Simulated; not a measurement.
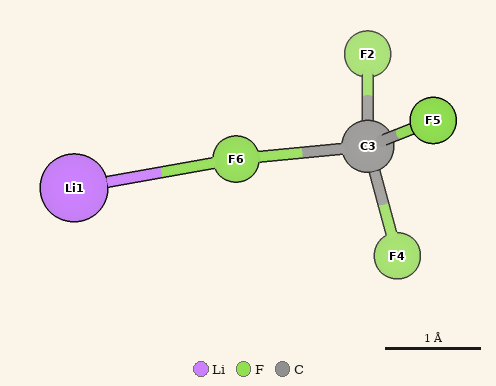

This is the input geometry for a relaxation of LiCF4 (charge +1). Style: ball-and-stick. Shown at a tilt.

Computed with RKS PBE0-D4/def2-TZVP.

The input:
```yaml
crystal:
  periodic: [false, false, false]
  atoms:
    - {symbol: Li, position_ang: [-0.376832, -0.168008, -2.603835]}
    - {symbol: F, position_ang: [-0.177172, 1.270580, 0.930685]}
    - {symbol: C, position_ang: [0.090755, 0.039009, 0.600996]}
    - {symbol: F, position_ang: [1.354820, -0.257432, 0.724119]}
    - {symbol: F, position_ang: [-0.693479, -0.826116, 1.177439]}
    - {symbol: F, position_ang: [-0.198093, -0.058034, -0.829504]}
basis:
  gaussian: {orbitals: def2-TZVP}
total_charge: 1
hamiltonian: {xc: pbe0, dispersion: d4}
relax: {f_tol: 0.005, max_steps: 200}
```

Run as
```bash
dft run in.yaml --threads 4 --pin off --events-out ev --progress --plain --max-ram 9574MiB
```

Where does the relaxation end?

Answer. The largest move after the best rigid fit is that of F6, 0.071 Å. By element the largest moves are F 0.071 Å, Li 0.058 Å, C 0.016 Å. Among the contacts that change: C3–F6 1.463 → 1.418 Å, Li1–F6 1.787 → 1.826 Å, C3–F4 1.304 → 1.292 Å. Among the angles between lasting bonds that change: Li1–F6–C3 174.3° → 179.4°. Over 10 geometry steps the energy falls by 0.92 kcal/mol. Largest force component: 1 eV/Å at the start, 0.0022 eV/Å at the end. Cost: 10 s on 4 threads of Intel Xeon 6975P-C (shared host).

The structure at the end:

```xyz
6

Li   -0.4341   -0.1769   -2.6057
F    -0.1802    1.2557    0.9238
C     0.0977    0.0395    0.5871
F     1.3437   -0.2517    0.7676
F    -0.6960   -0.8197    1.1368
F    -0.1311   -0.0469   -0.8097
```

After the run, drawn alike:

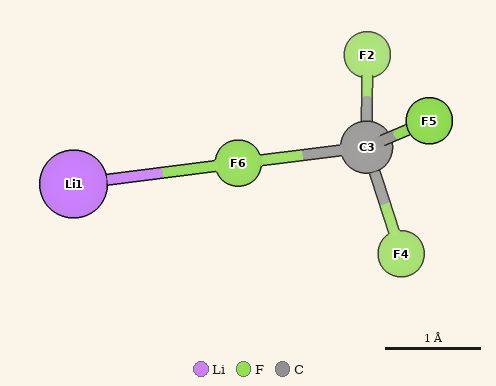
